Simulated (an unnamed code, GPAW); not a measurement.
## 2H-TaOSe bilayer, 3R (AB): dipole along the normal against field, fitted and tested on a withheld row

System: 2H-TaOSe bilayer, 3R (AB), 2 Se, 2 Ta and 2 O in the cell. Cell as run: a = 3.192, b = 3.192, c = 24.525 Å, angles 90.0, 90.0, 120.0°, 6 atoms.

Method: unnamed-code plane waves; layer without images along its normal, relaxation of atoms and in-plane cell, with D3(BJ) dispersion; induced dipole against applied field (GPAW 26.7.0 and the unnamed code). Settings shared by all rows: cutoff 500 eV. The layer's cell and atoms come from the relaxation; spin-orbit coupling and temperature are left out.

Results; the value marked ? is withheld:

| field (V/Å) | dipole along the normal (e·Å) |
| --- | --- |
| -0.2 | ? |
| -0.1 | -0.0704 |
| -0.05 | -0.0455 |
| 0 | -0.0204 |
| 0.05 | 0.0042 |
| 0.1 | 0.0291 |
| 0.2 | 0.0788 |
| 0.3 | 0.1286 |

Q: Choose a law, fit it, and give the withheld dipole along the normal (field = -0.2 V/Å).

**Law.** In a weak field the induced dipole is proportional to the field, so the points should lie on a straight line whose intercept is the permanent dipole. In symbols, p = c0 + c1 F, with dipole along the normal in e·Å.

**Fit.** Least squares on 7 rows: the means are 0.0714286 for F and 0.0149143 for the value; the sums about the means are Sxx = 0.119286 and Sxy = 0.0593179. So c1 = Sxy/Sxx = 0.497275 and c0 = 0.0149143 − c1 × 0.0714286 = -0.020605.

| field (V/Å) | computed | fit | computed − fit |
| --- | --- | --- | --- |
| -0.1 | -0.0704 | -0.07033 | -0.00007 |
| -0.05 | -0.0455 | -0.04547 | -0.00003 |
| 0 | -0.0204 | -0.02060 | 0.00020 |
| 0.05 | 0.0042 | 0.00426 | -0.00006 |
| 0.1 | 0.0291 | 0.02912 | -0.00002 |
| 0.2 | 0.0788 | 0.07885 | -0.00005 |
| 0.3 | 0.1286 | 0.12858 | 0.00002 |

The slope, 0.497 e Å²/V, is the response of the cell; times 14.40 eV Å it is a polarisability volume α of 7.16 Å³. Over the cell's area of 8.824 Å², 4πα/A = 10.2 Å, which in a slab model is d (1 − 1/ε).

**Prediction.** At field = -0.2 V/Å the law predicts -0.12006 e·Å. The computed value is -0.1201 e·Å, within one unit of its last digit of the prediction. The row lies beyond the fitted rows, so this is an extrapolation. The miss is of the size of the rounding of the printed values.

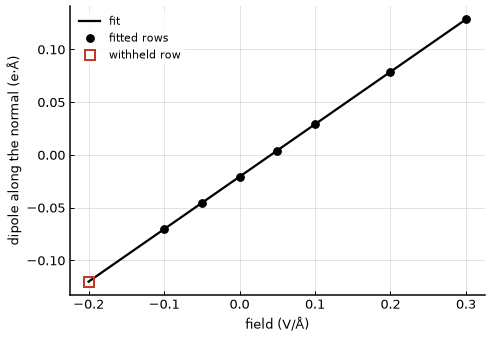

The rows, the fitted law and the withheld row.

Measured cost of this study's runs, whether or not they are used above (GPAW, whole script, PBE, TaSeO, 6 atoms, k-mesh 12×12, cutoff 500 eV): 8 runs, 2.8 to 9.5 min each, on 1 thread of Arm Neoverse V2, shared host.

[Hosts, paths, dates, database ids (printed as entryN), source tags and the programs' standing remarks are cut or masked in the printed files.]
